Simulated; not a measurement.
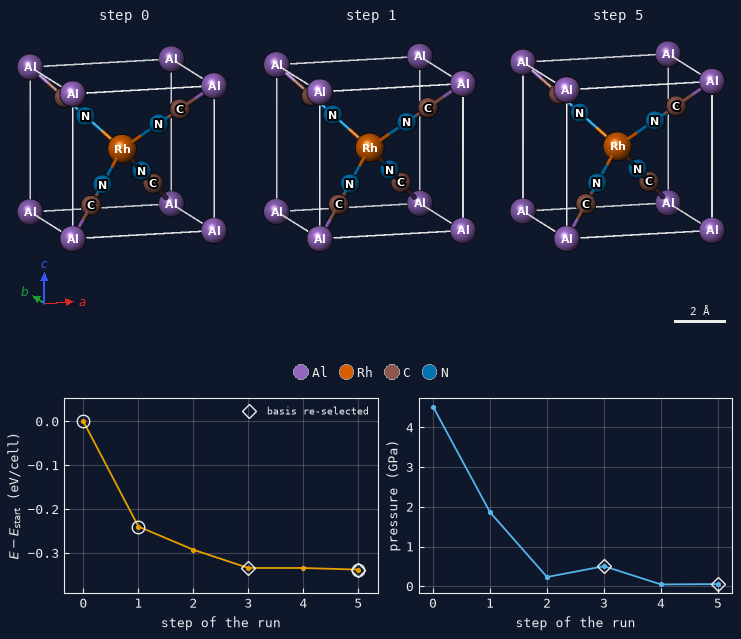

Frames of a relaxation of a crystal of AlRhC4N4 (a generated structure, set up in P-43m) (coarse preliminary run), marked on the history of the run. The picture is a ball-and-stick view of the cell of the calculation, seen slightly off an axis.

These are results of DFT PBE, scalar-relativistic, plane waves, PAW, not measurements. (plane-wave cutoff 420 eV; k-point mesh 4 × 4 × 4; occupations gaussian; smearing width 0.1 eV; collinear spin; cell and atoms relaxed; force threshold 0.04 eV/Å; at most 70 steps)

Q: Describe the path.

A: The largest moves relative to the cell, 0.038 Å, are those of C atoms. By element the largest moves are C 0.038 Å, N 0.004 Å. Al and Rh stay in place. The drawn cell changes as follows: a = b = c 5.834 → 5.998 Å (+2.8 %); the volume changes by +8.7 %. Among the contacts that change: Al–C 1.875 → 1.966 Å, N–Rh 2.008 → 2.060 Å. The space group stays P-43m (No. 215). Over 3 accepted moves (5 points after the start) the energy falls by 0.338 eV per cell of the calculation. Largest force component: 0.92 eV/Å at the start, 0.01 eV/Å at the end. Pressure: 4.52 GPa at the start and 0.06 GPa at the end. At 2 points the geometry stayed and the basis and grid were re-selected for the new cell (energy shift of 41.5 meV per cell of the calculation at most each time). From step 0 to 1: C atoms move most (0.02 Å), volume +4.2 %, energy −0.239 eV per cell of the calculation. From step 1 to 5: C atoms move most (0.02 Å), volume +4.3 %, energy −98.2 meV per cell of the calculation.

| step | E − E(0), meV/atom | largest force component, eV/Å | pressure, GPa | volume, Å³/atom | note |
| --- | --- | --- | --- | --- | --- |
| 0 | 0.00 | 0.9151 | 4.52 | 19.858 |  |
| 1 | -23.94 | 0.4135 | 1.87 | 20.689 |  |
| 2 | -29.23 | 0.0316 | 0.24 | 21.381 |  |
| 3 | -33.39 | 0.0332 | 0.51 | 21.381 | same geometry, new basis |
| 4 | -33.39 | 0.0098 | 0.05 | 21.580 |  |
| 5 | -33.76 | 0.0100 | 0.06 | 21.580 | same geometry, new basis |

Time and hardware: the PBE cell relaxation behind this (10 atoms in its input) took 2.4 min (wall time) on one thread of Intel Xeon Platinum 8259CL (Skylake/Cascade Lake), with a peak memory of 0.57 GiB. Launch command: `dft run input.yaml --threads 1 --pin off --max-ram 2560MiB --backend cpu --events-out ev --progress --plain --runs-dir out`. The host was shared, so the time is rough. The program was a development build.
